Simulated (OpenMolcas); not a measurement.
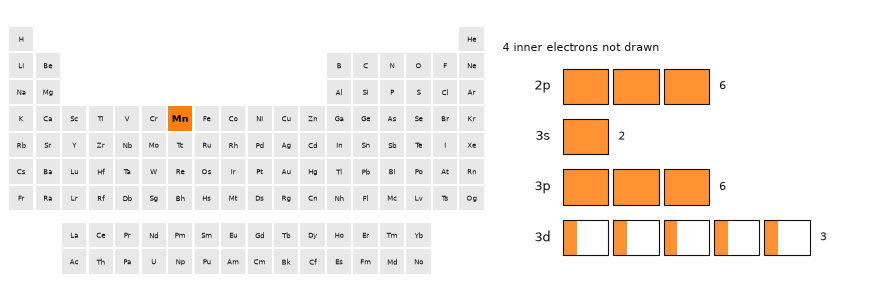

Fig. 1: Left, the place of manganese in the periodic table; right, the outer shells of the leading configuration of the lowest level: a box for each of the 2l + 1 orbitals, shaded by the share of the shell that is filled, with the electron count at the right.

# Multiconfigurational calculation: Mn⁴⁺ complex (part 1 of 2)

- system: Mn⁴⁺ with 6 ligands (H2O; octahedron, 2 Å), with no charges around it.
- method: state-averaged CASSCF, active space 3 electrons in the shell 3d, basis ANO-RCC-VTZP on the metal and ANO-RCC-VDZP on the ligands, DKH2 scalar Hamiltonian, spin-orbit coupling by RASSI with atomic mean-field integrals (OpenMolcas)

**Log (extracts)**
```
--- SEWARD ---
Basis set label: MN.ANO-RCC...6S5P3D2F1G.

      Electronic valence basis set:
      ------------------
      Associated Effective Charge  25.000000 au
      Associated Actual Charge     25.000000 au
      Nuclear Model: Point charge

      Shell  nPrim  nBasis  Cartesian Spherical Contaminant
         s      21       6        X
         p      15       5        X
         d      10       3                 X
         f       6       2                 X
         g       4       1                 X
                  Relativistic Douglas-Kroll-Hess integrals:
                    - DKH order of Hamiltonian: 2
                    - DKH order of Properties : 0
                  Atomic mean-field integrals
--- RASSCF ---
Wave function specifications:
      -----------------------------

      Number of closed shell electrons          78
      Number of electrons in active shells       3
      Max number of holes in RAS1 space          0
      Max nr of electrons in RAS3 space          0
      Number of inactive orbitals               39
      Number of active orbitals                  5
      Number of secondary orbitals             159
      Spin quantum number                      1.5
      State symmetry                             1
Orbital specifications:
      -----------------------

      Symmetry species                           1   2
                                                ag  au
      Frozen orbitals                            0   0
      Inactive orbitals                         18  21
      Active orbitals                            5   0
      RAS1 orbitals                              0   0
      RAS2 orbitals                              5   0
      RAS3 orbitals                              0   0
      Secondary orbitals                        79  80
      Deleted orbitals                           0   0
      Number of basis functions                102 101
      Number of CSFs                            10
      Number of root(s) required                10
      Iter CI   SX   CI       RASSCF       Energy    max ROT     max BLB   max BLB  Level Ln srch  Step   QN
          iter iter root      energy       change     param      element    value   shift minimum  type update
 Nr of preliminary CI iterations:   1
      Total energies have been shifted. Add                -1000.00 au
        1   1   13    0  -611.02435091    0.00E+00  -1.17E-01*   5  33 2 -5.10E-01*  1.44   0.00    SX    NO
        2   1   14    0  -611.64246029   -6.18E-01* -1.03E-01*  15  23 1  1.85E-01*  1.10   0.00    SX    NO
        3   1   14    0  -611.80882620   -1.66E-01* -7.55E-02   14  21 1  1.30E-01*  0.93   0.00    SX    NO
        4   1   14    0  -611.86555618   -5.67E-02*  4.49E-02   15  23 1  7.59E-02*  0.83   0.00    SX    NO
        5   1   14    0  -611.88582005   -2.03E-02*  4.68E-02   14  21 1  4.36E-02*  0.79   2.26    LS   YES
        6   1   14    0  -611.89512683   -9.31E-03*  1.40E-02   10  30 1  2.66E-02*  0.74   1.20    QN   YES
        7   1   13    0  -611.89792807   -2.80E-03* -6.88E-03   10  30 1  1.11E-02*  0.75   1.41    QN   YES
        8   1   12    0  -611.89861597   -6.88E-04* -2.01E-03   16  24 2 -2.89E-03*  0.75   1.19    QN   YES
        9   1   11    0  -611.89871127   -9.53E-05*  2.23E-03   16  20 1 -1.68E-03*  0.75   1.40    QN   YES
       10   1   10    0  -611.89874595   -3.47E-05*  1.80E-03   16  20 1 -1.01E-03*  0.75   1.51    QN   YES
       11   1   10    0  -611.89876057   -1.46E-05*  1.30E-03   15  23 1 -5.56E-04*  0.75   1.51    QN   YES
       12   1    9    0  -611.89876644   -5.87E-06* -6.27E-04   11  22 1 -3.43E-04*  0.75   1.46    QN   YES
       13   1    9    0  -611.89876831   -1.87E-06* -2.13E-04   11  22 1 -2.05E-04*  0.75   1.36    QN   YES
       14   1    8    0  -611.89876871   -3.99E-07* -1.00E-04   10  30 1  1.10E-04*  0.75   1.32    QN   YES
       15   1    7    0  -611.89876878   -6.99E-08*  3.06E-05   10  30 1  4.79E-05   0.75   1.29    QN   YES
       16   1    6    0  -611.89876879   -1.07E-08* -7.01E-06   10  30 1  1.21E-05   0.75   1.27    QN   YES
       17   1    5    0  -611.89876879   -1.39E-09  -2.05E-06   10  24 1 -4.28E-06   0.75   1.23    QN   YES
      Convergence after 17 iterations
       18   1    5    0  -611.89876879   -1.69E-10  -2.05E-06   10  24 1 -2.11E-06   0.75   1.23    QN   YES
      Natural orbitals and occupation numbers for root  1
      sym 1:   1.000000   1.000000  -0.000000   1.000000   0.000000
      Natural orbitals and occupation numbers for root  2
      sym 1:   1.000000   0.999956   0.000044   0.999956   0.000044
      Natural orbitals and occupation numbers for root  3
      sym 1:   0.999953   0.000047   0.999953   1.000000   0.000047
::    RASSCF root number  1 Total energy:  -1612.01243960
::    RASSCF root number  2 Total energy:  -1611.93679214
::    RASSCF root number  3 Total energy:  -1611.93679214
::    RASSCF root number  4 Total energy:  -1611.93679214
::    RASSCF root number  5 Total energy:  -1611.89540300
::    RASSCF root number  6 Total energy:  -1611.89540300
::    RASSCF root number  7 Total energy:  -1611.89540300
::    RASSCF root number  8 Total energy:  -1611.82622095
::    RASSCF root number  9 Total energy:  -1611.82622095
::    RASSCF root number 10 Total energy:  -1611.82622095
--- RASSCF ---
Wave function specifications:
      -----------------------------

      Number of closed shell electrons          78
      Number of electrons in active shells       3
      Max number of holes in RAS1 space          0
      Max nr of electrons in RAS3 space          0
      Number of inactive orbitals               39
      Number of active orbitals                  5
      Number of secondary orbitals             159
      Spin quantum number                      0.5
      State symmetry                             1
Orbital specifications:
      -----------------------

      Symmetry species                           1   2
                                                ag  au
      Frozen orbitals                            0   0
      Inactive orbitals                         18  21
      Active orbitals                            5   0
      RAS1 orbitals                              0   0
      RAS2 orbitals                              5   0
      RAS3 orbitals                              0   0
      Secondary orbitals                        79  80
      Deleted orbitals                           0   0
      Number of basis functions                102 101
      Number of CSFs                            40
      Number of root(s) required                40
      Iter CI   SX   CI       RASSCF       Energy    max ROT     max BLB   max BLB  Level Ln srch  Step   QN
          iter iter root      energy       change     param      element    value   shift minimum  type update
 Nr of preliminary CI iterations:   1
      Total energies have been shifted. Add                -1000.00 au
        1   1   11    0  -611.79001386    0.00E+00  -1.15E-02   20  26 1 -1.41E-02*  0.74   0.00    SX    NO
        2   1   12    0  -611.79152932   -1.52E-03*  4.55E-03   14  23 1  7.08E-03*  0.74   0.00    SX    NO
        3   1   11    0  -611.79195505   -4.26E-04* -2.67E-03   16  20 1 -3.71E-03*  0.74   0.00    SX    NO
        4   1   11    0  -611.79210401   -1.49E-04* -2.05E-03   16  20 1 -2.84E-03*  0.74   0.00    SX    NO
        5   1   11    0  -611.79216343   -5.94E-05* -3.02E-03   16  20 1 -1.95E-03*  0.74   2.50    LS   YES
        6   1   10    0  -611.79220412   -4.07E-05* -1.22E-03    7  34 2  1.45E-03*  0.74   1.22    QN   YES
        7   1   10    0  -611.79221256   -8.44E-06*  1.15E-03   16  20 1 -5.91E-04*  0.74   1.23    QN   YES
        8   1   10    0  -611.79221755   -4.99E-06*  9.93E-04   14  23 1 -5.58E-04*  0.74   1.86    LS   YES
        9   1    9    0  -611.79221893   -1.37E-06*  6.10E-04   14  23 1 -6.05E-04*  0.74   1.01    QN   YES
       10   1    9    0  -611.79222069   -1.77E-06*  3.75E-04   13  30 1 -2.82E-04*  0.74   1.62    LS   YES
       11   1    8    0  -611.79222099   -3.00E-07*  1.32E-04   13  24 1  2.33E-04*  0.74   1.00    QN   YES
       12   1    7    0  -611.79222127   -2.72E-07*  1.01E-04   13  24 1  1.19E-04*  0.74   1.77    LS   YES
       13   1    8    0  -611.79222133   -6.32E-08* -4.15E-05    7  34 2  1.42E-04*  0.74   1.00    QN   YES
       14   1    7    0  -611.79222136   -2.60E-08*  1.99E-05    7  34 2  2.75E-05   0.74   1.31    QN   YES
       15   1    6    0  -611.79222136   -4.32E-09   1.16E-05   12  20 1 -1.03E-05   0.74   1.35    QN   YES
      Convergence after 15 iterations
       16   1    6    0  -611.79222136   -8.36E-10   1.16E-05    7  34 2 -6.13E-06   0.74   1.35    QN   YES
      Natural orbitals and occupation numbers for root  1
      sym 1:   1.002625   0.957976   0.010092   0.990772   0.038534
      Natural orbitals and occupation numbers for root  2
      sym 1:   0.964957   1.009606   0.038534   0.976810   0.010092
      Natural orbitals and occupation numbers for root  3
      sym 1:   0.996243   0.962437   0.032326   0.991171   0.017824
::    RASSCF root number  1 Total energy:  -1611.91530862
::    RASSCF root number  2 Total energy:  -1611.91530862
::    RASSCF root number  3 Total energy:  -1611.90956691
::    RASSCF root number  4 Total energy:  -1611.90956691
::    RASSCF root number  5 Total energy:  -1611.90956691
::    RASSCF root number  6 Total energy:  -1611.87453088
::    RASSCF root number  7 Total energy:  -1611.87453088
::    RASSCF root number  8 Total energy:  -1611.87453088
::    RASSCF root number  9 Total energy:  -1611.85735432
::    RASSCF root number 10 Total energy:  -1611.84888772
::    RASSCF root number 11 Total energy:  -1611.84888772
::    RASSCF root number 12 Total energy:  -1611.84888772
::    RASSCF root number 13 Total energy:  -1611.84113502
::    RASSCF root number 14 Total energy:  -1611.84113502
::    RASSCF root number 15 Total energy:  -1611.84113502
::    RASSCF root number 16 Total energy:  -1611.82859405
::    RASSCF root number 17 Total energy:  -1611.82859405
::    RASSCF root number 18 Total energy:  -1611.81642203
::    RASSCF root number 19 Total energy:  -1611.81642203
::    RASSCF root number 20 Total energy:  -1611.81642203
::    RASSCF root number 21 Total energy:  -1611.78121484
::    RASSCF root number 22 Total energy:  -1611.78121484
::    RASSCF root number 23 Total energy:  -1611.78121484
::    RASSCF root number 24 Total energy:  -1611.77228241
::    RASSCF root number 25 Total energy:  -1611.77228241
::    RASSCF root number 26 Total energy:  -1611.77228241
::    RASSCF root number 27 Total energy:  -1611.76258266
::    RASSCF root number 28 Total energy:  -1611.75415264
::    RASSCF root number 29 Total energy:  -1611.75415264
::    RASSCF root number 30 Total energy:  -1611.75415264
```

(Continued in part 2.) Outcome of the run: converged.

Cost: the OpenMolcas run behind this (19 atoms in its input) took 50 s (wall time) on one thread of Arm Neoverse V2. The command was `OMP_NUM_THREADS=1 MOLCAS_MEM=2457 MOLCAS_PROJECT=a pymolcas a.inp > a.log`. The host was shared with other jobs, which can slow a run.
